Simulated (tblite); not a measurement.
**Run report: C6H11NOSi2, geometry relaxation (part 1 of 2)**

The run: geometry relaxation of C6H11NOSi2. Method and program: GFN2-xTB geometry optimisation, gas phase (tblite 0.8.0).

It belongs to a series of runs on one base structure; here: H on Si replaced by OC2H5.

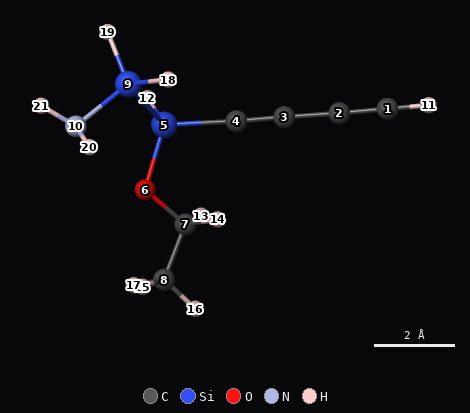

*The starting structure (ball-and-stick view, seen at a tilt; atoms are numbered from 1 in the order of the input).*

**Input file**
```
{"job": {"kind": "relax", "xc": "GFN2-xTB", "basis": "xTB"}, "charge": 0, "multiplicity": 1}
C      4.945600     1.013200     1.148600
C      3.775800     0.633900     1.081400
C      2.455100     0.171500     1.003700
C      1.303100    -0.218700     0.915900
Si    -0.418600    -0.851000     0.840100
O     -1.410300     0.326300     0.076800
C     -0.894700     1.618000     0.202400
C     -1.846800     2.556200    -0.491500
Si    -0.432900    -2.662400    -0.476800
N     -1.851600    -2.491900    -1.570000
H      5.942100     1.339800     1.208700
H     -0.881000    -1.219700     2.176200
H     -0.718800     1.909500     1.258200
H      0.080700     1.613200    -0.363700
H     -2.156600     2.174100    -1.506900
H     -1.432000     3.562800    -0.540800
H     -2.792900     2.605800     0.116900
H      0.787200    -2.663900    -1.274300
H     -0.541300    -3.878900     0.346900
H     -1.507800    -2.161300    -2.518500
H     -2.413100    -3.359500    -1.634000
```

The first line tells a small driver script what to run in tblite; the rest is the geometry in Å.

Command:
```bash
OMP_NUM_THREADS=1 python <driver script> task.json out
```

**Log**
```
step      E/eV     max force
  0    -783.35181    2.752
  1    -783.63052    4.186
  2    -783.63610    4.374
  3    -783.82726    0.812
  4    -783.85067    1.402
  5    -783.89657    1.287
  6    -783.93886    0.550
  7    -783.96606    0.505
  8    -783.99548    0.529
  9    -784.02008    0.550
 10    -784.03953    0.349
 11    -784.05012    0.193
 12    -784.05577    0.173
 13    -784.05970    0.122
 14    -784.06365    0.157
 15    -784.06831    0.177
 16    -784.07296    0.145
 17    -784.07657    0.140
 18    -784.07963    0.148
 19    -784.08349    0.163
 20    -784.08870    0.219
 21    -784.09472    0.198
 22    -784.10034    0.159
 23    -784.10541    0.192
 24    -784.11087    0.168
 25    -784.11683    0.201
 26    -784.12193    0.154
 27    -784.12594    0.160
 28    -784.12979    0.174
 29    -784.13422    0.219
 30    -784.13919    0.217
 31    -784.14432    0.164
 32    -784.14995    0.219
 33    -784.15322    0.442
 34    -784.15851    0.180
 35    -784.16151    0.122
 36    -784.16588    0.148
 37    -784.16823    0.180
 38    -784.17342    0.176
 39    -784.17622    0.136
 40    -784.17835    0.126
 41    -784.18037    0.145
 42    -784.18344    0.139
 43    -784.18784    0.137
 44    -784.18933    0.234
 45    -784.19255    0.130
 46    -784.19467    0.127
 47    -784.19882    0.113
 48    -784.20090    0.109
 49    -784.20281    0.180
 50    -784.20486    0.140
 51    -784.20786    0.166
 52    -784.21061    0.125
 53    -784.21255    0.152
 54    -784.21363    0.086
 55    -784.21467    0.089
 56    -784.21637    0.087
 57    -784.21757    0.074
 58    -784.21831    0.072
 59    -784.21875    0.062
 60    -784.21926    0.048
 61    -784.21981    0.062
 62    -784.22032    0.053
 63    -784.22073    0.048
 64    -784.22117    0.052
 65    -784.22180    0.069
 66    -784.22267    0.095
 67    -784.22351    0.086
 68    -784.22410    0.049
 69    -784.22451    0.062
 70    -784.22494    0.055
 71    -784.22549    0.058
 72    -784.22623    0.057
 73    -784.22678    0.050
 74    -784.22728    0.045
 75    -784.22776    0.043
 76    -784.22829    0.045
 77    -784.22884    0.050
 78    -784.22943    0.056
 79    -784.23007    0.059
 80    -784.23071    0.058
 81    -784.23127    0.058
 82    -784.23178    0.047
 83    -784.23227    0.049
 84    -784.23281    0.059
 85    -784.23332    0.051
 86    -784.23376    0.046
 87    -784.23413    0.046
 88    -784.23458    0.043
 89    -784.23504    0.048
 90    -784.23550    0.049
 91    -784.23591    0.050
 92    -784.23641    0.049
 93    -784.23711    0.068
 94    -784.23810    0.076
 95    -784.23911    0.071
 96    -784.23974    0.088
 97    -784.24020    0.060
 98    -784.24063    0.044
 99    -784.24145    0.049
100    -784.24193    0.053
101    -784.24257    0.060
102    -784.24304    0.071
103    -784.24363    0.053
104    -784.24423    0.045
105    -784.24471    0.040
106    -784.24505    0.080
107    -784.24526    0.143
108    -784.24559    0.052
109    -784.24586    0.089
110    -784.24603    0.130
111    -784.24624    0.042
112    -784.24648    0.069
113    -784.24669    0.060
114    -784.24686    0.027
115    -784.24697    0.029
116    -784.24712    0.039
117    -784.24726    0.039
118    -784.24738    0.026
119    -784.24746    0.027
120    -784.24752    0.025
121    -784.24760    0.023
122    -784.24769    0.025
123    -784.24782    0.022
124    -784.24795    0.026
125    -784.24808    0.029
126    -784.24817    0.026
127    -784.24825    0.020
128    -784.24833    0.021
129    -784.24842    0.024
130    -784.24852    0.023
131    -784.24862    0.022
132    -784.24872    0.030
133    -784.24885    0.037
134    -784.24900    0.038
135    -784.24914    0.030
136    -784.24926    0.025
137    -784.24938    0.021
138    -784.24952    0.026
139    -784.24969    0.033
140    -784.24989    0.033
141    -784.25010    0.029
142    -784.25035    0.038
143    -784.25062    0.046
144    -784.25088    0.041
145    -784.25110    0.028
146    -784.25126    0.025
147    -784.25139    0.022
148    -784.25147    0.023
149    -784.25151    0.018
150    -784.25155    0.015
151    -784.25160    0.022
152    -784.25169    0.031
153    -784.25181    0.033
154    -784.25192    0.033
155    -784.25198    0.016
156    -784.25202    0.014
157    -784.25207    0.017
158    -784.25217    0.025
159    -784.25227    0.026
160    -784.25238    0.023
161    -784.25248    0.022
162    -784.25260    0.021
163    -784.25273    0.028
164    -784.25286    0.027
165    -784.25298    0.024
166    -784.25310    0.023
167    -784.25321    0.020
168    -784.25333    0.020
169    -784.25346    0.022
170    -784.25357    0.025
171    -784.25368    0.022
172    -784.25379    0.025
173    -784.25394    0.028
174    -784.25409    0.024
175    -784.25421    0.029
176    -784.25433    0.036
177    -784.25446    0.033
178    -784.25459    0.025
179    -784.25470    0.023
180    -784.25478    0.025
181    -784.25484    0.020
182    -784.25491    0.016
183    -784.25496    0.021
184    -784.25501    0.019
185    -784.25505    0.013
186    -784.25509    0.011
187    -784.25511    0.012
188    -784.25513    0.014
189    -784.25515    0.010
190    -784.25517    0.012
191    -784.25520    0.014
192    -784.25522    0.011
193    -784.25523    0.011
194    -784.25524    0.011
195    -784.25526    0.009
```

**Trajectory as extended XYZ (Å, eV, eV/Å), 11 of the 196 frames kept, from step=0 to step=195**
```
21
Properties=species:S:1:pos:R:3:forces:R:3 step=0 energy=-783.35181
C     4.9456    1.0132    1.1486   -2.6130  -0.8490  -0.1500
C     3.7758    0.6339    1.0814    0.8840   0.1740   0.0120
C     2.4551    0.1715    1.0037    1.2200   0.4780   0.0580
C     1.3031   -0.2187    0.9159    0.9090   0.3680   0.3450
Si   -0.4186   -0.8510    0.8401   -1.4450   0.6830  -0.7270
O    -1.4103    0.3263    0.0768    1.4400  -1.3170   1.6020
C    -0.8947    1.6180    0.2024    0.5760   0.1310  -1.0520
C    -1.8468    2.5562   -0.4915   -1.6330   0.2250  -0.0010
Si   -0.4329   -2.6624   -0.4768   -1.2550  -0.1220  -1.0480
N    -1.8516   -2.4919   -1.5700    1.4200  -0.6090  -0.4910
H     5.9421    1.3398    1.2087   -0.1070  -0.0120  -0.0020
H    -0.8810   -1.2197    2.1762    0.0150   0.4480   0.3340
H    -0.7188    1.9095    1.2582   -0.0710  -0.1150  -0.4980
H     0.0807    1.6132   -0.3637   -0.4780   0.3670   0.6730
H    -2.1566    2.1741   -1.5069    0.6160   0.4340   1.0440
H    -1.4320    3.5628   -0.5408   -0.0630  -0.1580  -0.2090
H    -2.7929    2.6058    0.1169    0.7680   0.0180  -0.5790
H     0.7872   -2.6639   -1.2743    0.2350  -0.3590  -0.1430
H    -0.5413   -3.8789    0.3469    0.0510   0.0430  -0.2440
H    -1.5078   -2.1613   -2.5185   -0.9870  -0.7620   1.4380
H    -2.4131   -3.3595   -1.6340    0.5170   0.9340  -0.3620
21
Properties=species:S:1:pos:R:3:forces:R:3 step=20 energy=-784.08870
C     4.8958    1.0061    1.1367    0.1310   0.0450   0.0210
C     3.7604    0.6094    1.0988   -0.0900  -0.0930   0.0240
C     2.4900    0.1357    1.0607   -0.0460  -0.0410  -0.0040
C     1.3713   -0.3356    1.0555   -0.0150   0.0530  -0.0210
Si   -0.3972   -0.8690    0.8642   -0.0010  -0.0430  -0.1140
O    -1.2292    0.3593    0.1744    0.1500   0.0360   0.0200
C    -0.8549    1.7099    0.1993   -0.0260   0.0600  -0.0510
C    -1.9107    2.5659   -0.4858   -0.0220   0.0070  -0.0040
Si   -0.4365   -2.6871   -0.5452    0.1390  -0.1540  -0.0700
N    -1.7448   -2.6690   -1.6586   -0.0830   0.0240   0.0550
H     5.8840    1.3442    1.1840    0.1000   0.0660  -0.0170
H    -0.8317   -0.9900    2.2645   -0.0580  -0.0170   0.0870
H    -0.7147    2.0448    1.2361    0.0060  -0.0480  -0.0670
H     0.1099    1.8097   -0.3207   -0.0850   0.0510   0.0800
H    -2.1202    2.1702   -1.4781    0.0070   0.0200   0.0500
H    -1.5521    3.5893   -0.5793   -0.0040  -0.0550   0.0080
H    -2.8338    2.5715    0.0916    0.0430  -0.0580  -0.0420
H     0.8309   -2.8568   -1.2954   -0.0500   0.0640   0.0780
H    -0.5977   -3.9398    0.2121   -0.0490   0.1190   0.0210
H    -1.7273   -2.1266   -2.5034   -0.0240   0.0180   0.0290
H    -2.4004   -3.4252   -1.7116   -0.0230  -0.0530  -0.0830
21
Properties=species:S:1:pos:R:3:forces:R:3 step=39 energy=-784.17622
C     4.9594    1.0113    1.1546    0.0470   0.0260   0.0100
C     3.8654    0.5072    1.1648   -0.0770   0.0160  -0.0110
C     2.6000    0.0152    1.1282    0.0000  -0.0140   0.0160
C     1.4615   -0.4075    1.1138   -0.0370  -0.0250  -0.0700
Si   -0.3197   -0.8415    0.7973   -0.0060   0.0610  -0.0360
O    -0.9885    0.4021   -0.0173    0.0020   0.0190   0.0400
C    -0.8251    1.7791    0.1813    0.0180   0.0190  -0.0520
C    -1.9567    2.5374   -0.4973   -0.0390  -0.0250   0.0000
Si   -0.5089   -2.6874   -0.5420    0.0980  -0.0350  -0.0190
N    -1.8861   -2.6863   -1.5835    0.0490   0.0600   0.0040
H     5.9120    1.4458    1.1562    0.0680  -0.0170   0.0140
H    -0.8636   -0.9361    2.1662   -0.0210   0.0660   0.0080
H    -0.7883    2.0088    1.2528   -0.0350  -0.0160  -0.0310
H     0.1343    2.0815   -0.2553    0.0630  -0.0420   0.0140
H    -2.0816    2.1651   -1.5117   -0.0070  -0.0080   0.0120
H    -1.7350    3.6017   -0.5456    0.0020  -0.0620   0.0910
H    -2.8848    2.3854    0.0480   -0.0260   0.0160  -0.0490
H     0.7563   -2.9495   -1.2635   -0.0160  -0.0020   0.0080
H    -0.7222   -3.8646    0.3091   -0.0230   0.0050  -0.0150
H    -1.9724   -1.9741   -2.2944    0.0000  -0.0330   0.1320
H    -2.1650   -3.5766   -1.9622   -0.0600  -0.0100  -0.0660
21
Properties=species:S:1:pos:R:3:forces:R:3 step=58 energy=-784.21831
C     5.0015    0.9863    1.1963   -0.0060  -0.0070  -0.0110
C     3.8881    0.5255    1.1569    0.0160   0.0040  -0.0060
C     2.6187    0.0465    1.0836    0.0130   0.0070  -0.0030
C     1.4832   -0.3792    1.0184    0.0060   0.0020   0.0010
Si   -0.2969   -0.8320    0.7326    0.0150   0.0070   0.0220
O    -0.9767    0.3709   -0.1363    0.0080  -0.0090   0.0000
C    -0.8527    1.7381    0.1422    0.0100  -0.0140  -0.0060
C    -1.9828    2.5124   -0.5150   -0.0140  -0.0140   0.0120
Si   -0.4767   -2.7433   -0.5074   -0.0130   0.0160  -0.0360
N    -1.8827   -2.6737   -1.5023    0.0030   0.0290  -0.0490
H     5.9728    1.3798    1.2253    0.0020  -0.0130   0.0220
H    -0.8543   -0.7871    2.0984    0.0030  -0.0280   0.0290
H    -0.8590    1.8978    1.2266   -0.0120   0.0370  -0.0150
H     0.1182    2.0793   -0.2375    0.0040   0.0090  -0.0040
H    -2.0362    2.2573   -1.5705    0.0120   0.0390  -0.0030
H    -1.8123    3.5804   -0.4080   -0.0030  -0.0140  -0.0170
H    -2.9302    2.2576   -0.0483   -0.0370  -0.0210  -0.0110
H     0.7695   -3.0374   -1.2461   -0.0200   0.0060  -0.0090
H    -0.6920   -3.9004    0.3686   -0.0160  -0.0020  -0.0100
H    -2.1036   -1.8099   -1.9743    0.0270  -0.0280   0.0610
H    -2.1048   -3.4518   -2.1035    0.0010  -0.0050   0.0330
21
Properties=species:S:1:pos:R:3:forces:R:3 step=78 energy=-784.22943
C     5.0589    0.9555    1.2305   -0.0020  -0.0070  -0.0120
C     3.9357    0.5254    1.1473    0.0060  -0.0150   0.0190
C     2.6608    0.0622    1.0587    0.0020  -0.0040   0.0110
C     1.5239   -0.3623    1.0048    0.0110   0.0250  -0.0160
Si   -0.2573   -0.8307    0.7513    0.0060   0.0020   0.0030
O    -0.9780    0.3604   -0.1013   -0.0050   0.0270   0.0170
C    -0.8790    1.7388    0.1288   -0.0180   0.0330  -0.0150
C    -2.0198    2.4769   -0.5560   -0.0170   0.0020  -0.0310
Si   -0.4707   -2.7293   -0.5068   -0.0240  -0.0070   0.0250
N    -1.9025   -2.6272   -1.4584   -0.0120  -0.0060  -0.0540
H     6.0399    1.3209    1.2974   -0.0190  -0.0060   0.0010
H    -0.7858   -0.8305    2.1300    0.0130   0.0180   0.0080
H    -0.8946    1.9472    1.2055   -0.0110  -0.0500  -0.0130
H     0.0871    2.0827   -0.2616   -0.0070   0.0250   0.0170
H    -1.9839    2.3172   -1.6302    0.0180  -0.0330  -0.0240
H    -1.9456    3.5436   -0.3590    0.0270  -0.0220   0.0180
H    -2.9772    2.1174   -0.1874    0.0070  -0.0270   0.0280
H     0.7511   -3.0293   -1.2788    0.0060   0.0140  -0.0300
H    -0.6855   -3.9063    0.3451    0.0080   0.0190   0.0030
H    -2.1531   -1.7406   -1.8661    0.0150  -0.0070   0.0130
H    -2.1332   -3.3751   -2.0941   -0.0050   0.0210   0.0330
```

Cost: the GFN2-xTB geometry optimisation behind this (21 atoms in its input) took 3.7 s of wall time on one thread of Arm Neoverse N1, with a peak memory of 0.18 GiB. The host was shared with other jobs, which can slow a run.
